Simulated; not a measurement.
## Nudged elastic band, with input and output: CH5O2SbSi

- system: CH5O2SbSi
- method: RKS PBE0/def2-SVP

It belongs to a series of runs on one base structure; here: band between the two ends.

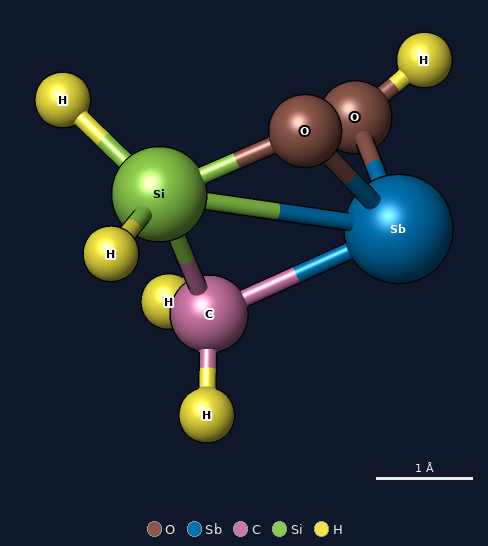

Figure 1. The starting structure (ball-and-stick view, seen at a tilt). Sticks mark near contacts.

Summary

```csv
quantity,value
outcome,converged
"highest image above the start",3.121 eV
"highest image above the end",1.425 eV
hardware,"2 threads of Intel Xeon (Sapphire Rapids), 16 GiB of memory available, shared host"
wall time,3.8 min (CPU time 7.1 min)
peak memory,0.3 GiB
```

Whether the highest image is a saddle point, and of what order, was not checked.

Input
```yaml
crystal:
  periodic: [false, false, false]
  atoms:
    - { symbol: O, position_ang: [-2.279556, 0.361096, 0.126931] }
    - { symbol: Sb, position_ang: [-0.766453, 0.478773, 1.412833] }
    - { symbol: C, position_ang: [0.601424, 0.956727, -0.218453] }
    - { symbol: Si, position_ang: [1.023534, -0.892199, -0.293587] }
    - { symbol: O, position_ang: [0.084069, -1.326125, 1.033501] }
    - { symbol: H, position_ang: [-3.097917, 0.102251, 0.568104] }
    - { symbol: H, position_ang: [1.414298, 1.641342, 0.066441] }
    - { symbol: H, position_ang: [0.033915, 1.372691, -1.064514] }
    - { symbol: H, position_ang: [0.597884, -1.557219, -1.56118] }
    - { symbol: H, position_ang: [2.471902, -1.188436, -0.067078] }
basis:
  gaussian: { orbitals: def2-SVP }
hamiltonian:
  xc: pbe0
neb:
  order_check: false
  images: 5
  f_tol: 0.05
  max_iterations: 60
  final_atoms:
    - { symbol: O, position_ang: [-2.16613751, 0.2545362, 0.20322309] }
    - { symbol: Sb, position_ang: [-0.40438079, 0.123095, 1.15474386] }
    - { symbol: C, position_ang: [0.79556525, 1.01853349, -0.33084502] }
    - { symbol: Si, position_ang: [1.74853849, -0.70834006, -0.54259776] }
    - { symbol: O, position_ang: [0.026471, -1.52664784, -0.15752972] }
    - { symbol: H, position_ang: [-2.89231875, -0.08404246, 0.74196546] }
    - { symbol: H, position_ang: [1.41949861, 1.8526527, 0.02658871] }
    - { symbol: H, position_ang: [0.20074967, 1.33124562, -1.20248881] }
    - { symbol: H, position_ang: [-0.59881597, -1.50227387, -0.89704827] }
    - { symbol: H, position_ang: [1.95392999, -0.80985778, 1.00698647] }
  initial_path:
    images:
      - { positions_ang: [[-2.279556, 0.361096, 0.126931], [-0.766453, 0.478773, 1.412833], [0.601424, 0.956727, -0.218453], [1.023534, -0.892199, -0.293587], [0.084069, -1.326125, 1.033501], [-3.097917, 0.102251, 0.568104], [1.414298, 1.641342, 0.066441], [0.033915, 1.372691, -1.064514], [0.597884, -1.557219, -1.56118], [2.471902, -1.188436, -0.067078]] }
      - { positions_ang: [[-2.26441363, 0.36789345, 0.10832337], [-0.75087304, 0.4715682, 1.39117806], [0.60210518, 0.98397008, -0.2187412], [1.03774065, -0.83841456, -0.38547707], [0.03912548, -1.33551577, 0.90467549], [-3.02773953, -0.01555261, 0.52242708], [1.46209451, 1.61682773, 0.10534803], [0.08085494, 1.43755064, -1.06168074], [0.45772267, -1.58416169, -1.23067246], [2.44648277, -1.15526447, -0.13238255]] }
      - { positions_ang: [[-2.24927125, 0.3746909, 0.08971574], [-0.73529309, 0.4643634, 1.36952312], [0.60278635, 1.01121315, -0.2190294], [1.0519473, -0.78463012, -0.47736714], [-0.00581804, -1.34490654, 0.77584997], [-2.95756206, -0.13335623, 0.47675016], [1.50989102, 1.59231345, 0.14425506], [0.12779488, 1.50241029, -1.05884749], [0.31756134, -1.61110438, -0.90016492], [2.42106355, -1.12209293, -0.19768709]] }
      - { positions_ang: [[-2.23412888, 0.38148836, 0.07110811], [-0.71971313, 0.45715859, 1.34786818], [0.60346753, 1.03845623, -0.21931761], [1.06615395, -0.73084568, -0.56925722], [-0.05076156, -1.35429731, 0.64702446], [-2.88738459, -0.25115984, 0.43107324], [1.55768753, 1.56779918, 0.18316209], [0.17473483, 1.56726993, -1.05601423], [0.17740001, -1.63804707, -0.56965738], [2.39564432, -1.0889214, -0.26299164]] }
      - { positions_ang: [[-2.21146509, 0.33917097, 0.11514644], [-0.61460235, 0.34580406, 1.28349341], [0.6675001, 1.03181532, -0.25649341], [1.29361546, -0.72334381, -0.56037073], [-0.02501737, -1.41174749, 0.37883973], [-2.88902931, -0.19545405, 0.53470398], [1.51162455, 1.66275035, 0.13097096], [0.18340644, 1.48859516, -1.10483909], [-0.08133865, -1.59278934, -0.67878768], [2.24840621, -0.99590019, 0.1603344]] }
      - { positions_ang: [[-2.1888013, 0.29685358, 0.15918476], [-0.50949157, 0.23444953, 1.21911863], [0.73153267, 1.0251744, -0.29366922], [1.52107698, -0.71584193, -0.55148425], [0.00072682, -1.46919766, 0.11065501], [-2.89067403, -0.13974825, 0.63833472], [1.46556158, 1.75770152, 0.07877983], [0.19207805, 1.40992039, -1.15366395], [-0.34007731, -1.5475316, -0.78791797], [2.1011681, -0.90287899, 0.58366043]] }
      - { positions_ang: [[-2.16613751, 0.2545362, 0.20322309], [-0.40438079, 0.123095, 1.15474386], [0.79556525, 1.01853349, -0.33084502], [1.74853849, -0.70834006, -0.54259776], [0.026471, -1.52664784, -0.15752972], [-2.89231875, -0.08404246, 0.74196546], [1.41949861, 1.8526527, 0.02658871], [0.20074967, 1.33124562, -1.20248881], [-0.59881597, -1.50227387, -0.89704827], [1.95392999, -0.80985778, 1.00698647]] }
```

Command:
```bash
dft run input.yaml --threads 2 --pin off --max-ram 3072MiB --backend cpu --events-out ev --progress --plain --runs-dir out
```

The program's output
```
Engine: dft, x86_64-unknown-linux-gnu
Functional definition: PBE0
  parameter a = 0.25
  parameter kappa = 0.804
  parameter beta = 0.06672455060314922
  exchange = (1 - a)*pbe_x(kappa = kappa, mu = beta*pi^2/3) + a*exact_x
  correlation = pbe_c(beta = beta)
1255 factors; integrals over basis functions are off by at most 4.3e-4 eV
mean field evaluation 1: about -19600.7918 eV, gradient 7.9e1 eV
mean field evaluation 2: about -19566.0567 eV, gradient 1.5e2 eV
mean field evaluation 4: about -19613.2145 eV, gradient 1.1e1 eV
mean field evaluation 8: about -19613.5674 eV, gradient 3.0e-1 eV
mean field evaluation 16: about -19613.5676 eV, gradient 5.6e-5 eV
mean field -19613.56760290 eV, -720.7853148530 hartree, gradient 5.6e-5 eV, S^2 0.000000; 0 other end points of the search recorded, 0 dependent functions left out
the calculation of the forces begins
reference -19613.56763101 eV, -720.7853158859 hartree; 32, 32 occupied and 79, 79 virtual orbitals, 1255 factors
1257 factors; integrals over basis functions are off by at most 1.2e-3 eV
mean field evaluation 32: about -19611.8714 eV, gradient 2.2e-5 eV
mean field -19611.87138662 eV, -720.7229800543 hartree, gradient 2.3e-5 eV, S^2 0.000000; 0 other end points of the search recorded, 0 dependent functions left out
[... from here on the field's lines of each further geometry are left out, up to the last ...]
NEB iter   1: max|band force component| = 7.776e0 eV/Å  barrier→ = 4.6019 eV  barrier← = 2.9057 eV  Δτ_max = 0.1963 Å  (202 SCF iters)
NEB iter   2: max|band force component| = 3.479e0 eV/Å  barrier→ = 3.4459 eV  barrier← = 1.7497 eV  Δτ_max = 0.2000 Å  (169 SCF iters)
NEB iter   3: max|band force component| = 1.247e0 eV/Å  barrier→ = 3.2490 eV  barrier← = 1.5528 eV  Δτ_max = 0.1998 Å  (162 SCF iters)
NEB iter   4: max|band force component| = 2.614e0 eV/Å  barrier→ = 3.3333 eV  barrier← = 1.6371 eV  Δτ_max = 0.0996 Å  (165 SCF iters)
NEB iter   5: max|band force component| = 9.002e-1 eV/Å  barrier→ = 2.8812 eV  barrier← = 1.1850 eV  Δτ_max = 0.1289 Å  (163 SCF iters)
NEB iter   6: max|band force component| = 1.636e0 eV/Å  barrier→ = 2.6919 eV  barrier← = 0.9956 eV  Δτ_max = 0.0650 Å  (162 SCF iters)
NEB iter   7: max|band force component| = 2.032e0 eV/Å  barrier→ = 2.6737 eV  barrier← = 0.9775 eV  CI = image 2  Δτ_max = 0.1292 Å  (165 SCF iters)
NEB iter   8: max|band force component| = 1.219e0 eV/Å  barrier→ = 2.9747 eV  barrier← = 1.2784 eV  CI = image 2  Δτ_max = 0.2000 Å  (157 SCF iters)
NEB iter   9: max|band force component| = 5.937e-1 eV/Å  barrier→ = 3.1292 eV  barrier← = 1.4330 eV  CI = image 2  Δτ_max = 0.0788 Å  (162 SCF iters)
NEB iter  10: max|band force component| = 1.701e-1 eV/Å  barrier→ = 3.1363 eV  barrier← = 1.4401 eV  CI = image 2  Δτ_max = 0.0272 Å  (159 SCF iters)
NEB iter  11: max|band force component| = 9.771e-2 eV/Å  barrier→ = 3.1326 eV  barrier← = 1.4364 eV  CI = image 2  Δτ_max = 0.1087 Å  (150 SCF iters)
NEB iter  12: max|band force component| = 2.771e-1 eV/Å  barrier→ = 3.1285 eV  barrier← = 1.4323 eV  CI = image 2  Δτ_max = 0.0546 Å  (164 SCF iters)
NEB iter  13: max|band force component| = 2.099e-1 eV/Å  barrier→ = 3.1237 eV  barrier← = 1.4275 eV  CI = image 2  Δτ_max = 0.0209 Å  (158 SCF iters)
NEB iter  14: max|band force component| = 9.413e-2 eV/Å  barrier→ = 3.1221 eV  barrier← = 1.4259 eV  CI = image 2  Δτ_max = 0.0187 Å  (154 SCF iters)
the calculation of the forces begins
reference -19611.81975187 eV, -720.7210825122 hartree; 32, 32 occupied and 79, 79 virtual orbitals, 1257 factors
1256 factors; integrals over basis functions are off by at most 9.7e-4 eV
mean field -19610.44616293 eV, -720.6706040498 hartree, gradient 1.6e-5 eV, S^2 0.000000; 1 other end points of the search recorded, 0 dependent functions left out
the calculation of the forces begins
reference -19610.44619027 eV, -720.6706050544 hartree; 32, 32 occupied and 79, 79 virtual orbitals, 1256 factors
NEB iter  15: max|band force component| = 2.688e-2 eV/Å  barrier→ = 3.1214 eV  barrier← = 1.4252 eV  CI = image 2  Δτ_max = 0.0000 Å  (305 SCF iters)
```

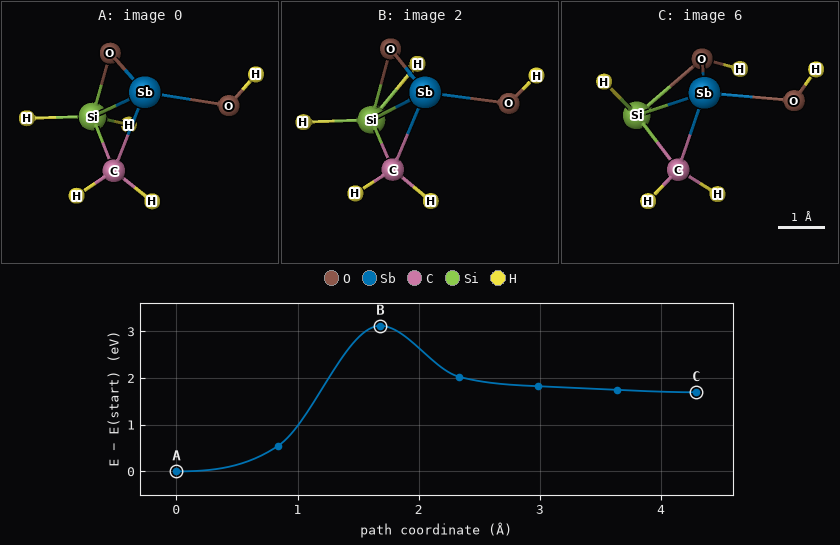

Figure 2. Images of the last band (counted from 0; ball-and-stick, seen at a tilt) above the energy along the path; the line is a cubic interpolation that uses the forces. The highest image is number 2, 3.121 eV above the start and 1.425 eV above the end (the climbing image); the end lies 1.696 eV above the start. The path is 4.29 Å long. The band converged in 15 iterations.

```
Total energy: -19610.44619027 eV, -720.6706050544 hartree
Atom 0 at    -2.225198     0.301650    -0.031922 Å, force    -0.001875     0.000250     0.001690 eV/Å
Atom 1 at    -0.744635     0.290544     1.291914 Å, force    -0.003858    -0.000651     0.002358 eV/Å
Atom 2 at     0.676143     1.008512    -0.189040 Å, force    -0.022936     0.019024    -0.016251 eV/Å
Atom 3 at     1.185647    -0.770194    -0.677869 Å, force     0.013570    -0.018228     0.004414 eV/Å
Atom 4 at     0.113970    -1.487174     0.719497 Å, force    -0.001401     0.013139    -0.011101 eV/Å
Atom 5 at    -3.066298     0.084152     0.388516 Å, force     0.001170     0.000337     0.000538 eV/Å
Atom 6 at     1.459983     1.642045     0.253449 Å, force     0.009987    -0.011341     0.006882 eV/Å
Atom 7 at     0.127506     1.580627    -0.954800 Å, force     0.002860    -0.004719     0.009755 eV/Å
Atom 8 at    -0.066958    -1.765787    -0.542075 Å, force     0.004820    -0.000476     0.005263 eV/Å
Atom 9 at     2.622941    -0.935475    -0.254672 Å, force    -0.002338     0.002665    -0.003549 eV/Å
Dipole moment:    -0.287082     0.466215     0.472930 e Å
this run last wrote the band of iteration 15 to [file]
```

The last band as extended XYZ (Å, eV, eV/Å)
```
10
Properties=species:S:1:pos:R:3:forces:R:3 image=0 energy=-19613.56760
O    -2.2796    0.3611    0.1269    0.0048   0.0029   0.0006
Sb   -0.7665    0.4788    1.4128    0.0051  -0.0021  -0.0010
C     0.6014    0.9567   -0.2185   -0.0003   0.0008   0.0068
Si    1.0235   -0.8922   -0.2936   -0.0081  -0.0026  -0.0004
O     0.0841   -1.3261    1.0335   -0.0012   0.0008  -0.0018
H    -3.0979    0.1023    0.5681   -0.0043  -0.0013   0.0006
H     1.4143    1.6413    0.0664    0.0002  -0.0015  -0.0037
H     0.0339    1.3727   -1.0645   -0.0011   0.0005  -0.0022
H     0.5979   -1.5572   -1.5612    0.0036  -0.0013  -0.0018
H     2.4719   -1.1884   -0.0671    0.0013   0.0040   0.0030
10
Properties=species:S:1:pos:R:3:forces:R:3 image=1 energy=-19613.01715
O    -2.2102    0.2721   -0.0194    0.0422  -0.0723   0.0528
Sb   -0.7794    0.3907    1.3696   -0.0769   0.2668   0.2184
C     0.6304    0.9970   -0.1919   -0.1316  -0.0195  -0.0157
Si    1.0371   -0.8469   -0.3610   -0.3957  -0.2065   0.8408
O     0.2209   -1.3261    1.0464    0.2839   0.4327   0.8801
H    -3.0648    0.0679    0.3792    0.0027  -0.0370  -0.0003
H     1.4548    1.6043    0.2217   -0.0053  -0.1261  -0.0923
H     0.1204    1.5576   -0.9867   -0.0259  -0.0478  -0.0819
H     0.1427   -1.7321   -1.1261    0.5541   0.0865  -1.5813
H     2.5313   -1.0356   -0.3287   -0.2475  -0.2768  -0.2207
10
Properties=species:S:1:pos:R:3:forces:R:3 image=2 energy=-19610.44616
O    -2.2252    0.3016   -0.0319   -0.0019   0.0003   0.0017
Sb   -0.7446    0.2905    1.2919   -0.0039  -0.0007   0.0024
C     0.6761    1.0085   -0.1890   -0.0229   0.0190  -0.0163
Si    1.1856   -0.7702   -0.6779    0.0136  -0.0182   0.0044
O     0.1140   -1.4872    0.7195   -0.0014   0.0131  -0.0111
H    -3.0663    0.0842    0.3885    0.0012   0.0003   0.0005
H     1.4600    1.6420    0.2534    0.0100  -0.0113   0.0069
H     0.1275    1.5806   -0.9548    0.0029  -0.0047   0.0098
H    -0.0670   -1.7658   -0.5421    0.0048  -0.0005   0.0053
H     2.6229   -0.9355   -0.2547   -0.0023   0.0027  -0.0035
10
Properties=species:S:1:pos:R:3:forces:R:3 image=3 energy=-19611.53912
O    -2.2052    0.3018   -0.0182    0.0214  -0.0062   0.0014
Sb   -0.6682    0.2649    1.2307    0.1130  -0.0630  -0.0897
C     0.7072    1.0367   -0.1862    0.0447   0.0488   0.0022
Si    1.3326   -0.7016   -0.9060    0.2076   0.1058  -0.2929
O     0.1435   -1.5383    0.4560    0.0242  -0.0517  -0.3660
H    -3.0389    0.0839    0.4180    0.0380  -0.0094   0.0279
H     1.4602    1.6891    0.2804   -0.0071   0.0637   0.0357
H     0.1336    1.6027   -0.9379    0.0065   0.0387   0.0180
H    -0.3892   -1.9388   -0.2483   -0.4380  -0.2467   0.4152
H     2.6076   -0.8516   -0.0853   -0.0103   0.1199   0.2481
10
Properties=species:S:1:pos:R:3:forces:R:3 image=4 energy=-19611.74145
O    -2.1834    0.3027    0.0420   -0.0008  -0.0016   0.0142
Sb   -0.5616    0.1885    1.1834    0.0302  -0.0198  -0.0080
C     0.7351    1.0478   -0.2371    0.0068  -0.0023  -0.0135
Si    1.5312   -0.6698   -0.8688    0.0289   0.0072   0.0024
O     0.0915   -1.5570    0.1838   -0.0061   0.0010  -0.0436
H    -2.9888    0.0770    0.5237    0.0132  -0.0037   0.0346
H     1.4434    1.7541    0.2239   -0.0047   0.0147  -0.0212
H     0.1347    1.5602   -1.0048   -0.0059   0.0000  -0.0178
H    -0.5777   -1.9531   -0.3898   -0.0356  -0.0029  -0.0224
H     2.4588   -0.8014    0.3465   -0.0260   0.0075   0.0751
10
Properties=species:S:1:pos:R:3:forces:R:3 image=5 energy=-19611.81973
O    -2.1728    0.2799    0.1178    0.0002  -0.0058   0.0249
Sb   -0.4774    0.1415    1.1613    0.0220  -0.0088  -0.0024
C     0.7562    1.0392   -0.2847    0.0004  -0.0054  -0.0181
Si    1.6662   -0.6814   -0.7113    0.0227  -0.0010   0.0260
O     0.0514   -1.5622    0.0037   -0.0037  -0.0002  -0.0293
H    -2.9478    0.0165    0.6292    0.0120  -0.0120   0.0347
H     1.4227    1.8045    0.1440   -0.0022   0.0118  -0.0239
H     0.1604    1.4647   -1.1062   -0.0008  -0.0163  -0.0220
H    -0.6154   -1.7573   -0.6691   -0.0115   0.0366  -0.0486
H     2.2397   -0.7965    0.7183   -0.0391   0.0011   0.0588
10
Properties=species:S:1:pos:R:3:forces:R:3 image=6 energy=-19611.87139
O    -2.1661    0.2545    0.2032   -0.0032   0.0017  -0.0026
Sb   -0.4044    0.1231    1.1547   -0.0018   0.0012   0.0121
C     0.7956    1.0185   -0.3308   -0.0018   0.0002  -0.0064
Si    1.7485   -0.7083   -0.5426    0.0115   0.0012  -0.0020
O     0.0265   -1.5266   -0.1575   -0.0038  -0.0059  -0.0024
H    -2.8923   -0.0840    0.7420   -0.0013  -0.0007   0.0028
H     1.4195    1.8527    0.0266    0.0047   0.0032   0.0028
H     0.2008    1.3312   -1.2025    0.0013  -0.0002  -0.0010
H    -0.5988   -1.5023   -0.8970   -0.0014  -0.0031  -0.0022
H     1.9539   -0.8099    1.0070   -0.0041   0.0024  -0.0011
```
